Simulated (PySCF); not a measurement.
```tsv
atom	x (Å)	y (Å)	z (Å)
C	3.8709	-0.0122	0.5603
C	2.5349	0.6519	0.3180
O	2.3293	1.8325	0.4862
N	1.5446	-0.1639	-0.1067
Si	0.0006	0.5414	-0.4512
O	-0.7265	-0.6204	-1.3448
C	-2.1221	-0.7205	-1.2819
C	-2.6214	-0.7559	0.1586
C	-2.2514	0.5297	0.8909
O	-0.8616	0.7404	0.9122
H	3.7699	-0.7655	1.3391
H	4.5960	0.7330	0.8733
H	4.2163	-0.4961	-0.3510
H	1.7552	-1.1328	-0.2827
H	0.0976	1.7765	-1.2113
H	-2.5699	0.1323	-1.8066
H	-2.4013	-1.6389	-1.8072
H	-3.7030	-0.8879	0.1724
H	-2.1490	-1.5980	0.6670
H	-2.7376	1.3837	0.4038
H	-2.5804	0.4877	1.9337
```

Geometry: GFN2-xTB.

Level of theory: PySCF 2.14.0, PBE0/pcSseg-1, SCF density, gas phase, non-relativistic.

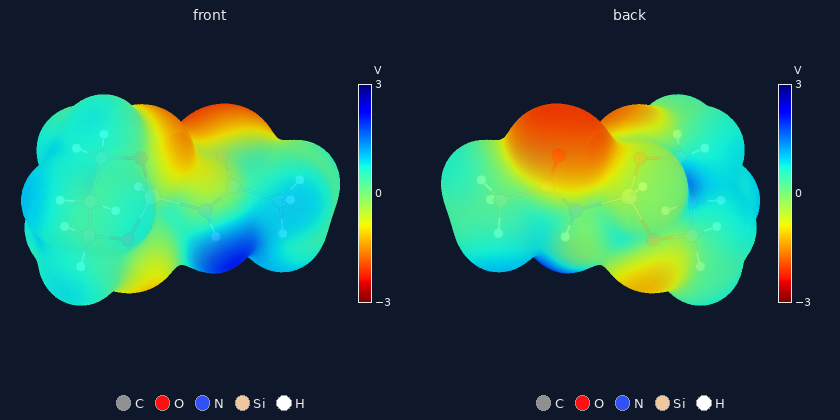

C5H11NO3Si (SMILES CC(=O)N[SiH]1OCCCO1). The molecular electrostatic potential painted on the density surface at 0.002 e/bohr³, seen from the front and from behind; the colour scale runs from red (negative) to blue (positive).

**Where is the surface potential most negative and most positive?**

The most negative region (about −2.1 V) lies over O3, the most positive (about +2.0 V) over H14. O3 is a likely acceptor of a hydrogen bond.

**How polar is the molecule by this calculation?**

Its dipole moment is 3.94 D.

Cost: the PBE0/pcSseg-1 NMR shielding run behind this (21 atoms in its input) needed 1.9 min on one thread of Arm Neoverse N1, with a peak memory of 1.1 GiB. The host was shared with other jobs, which can slow a run.
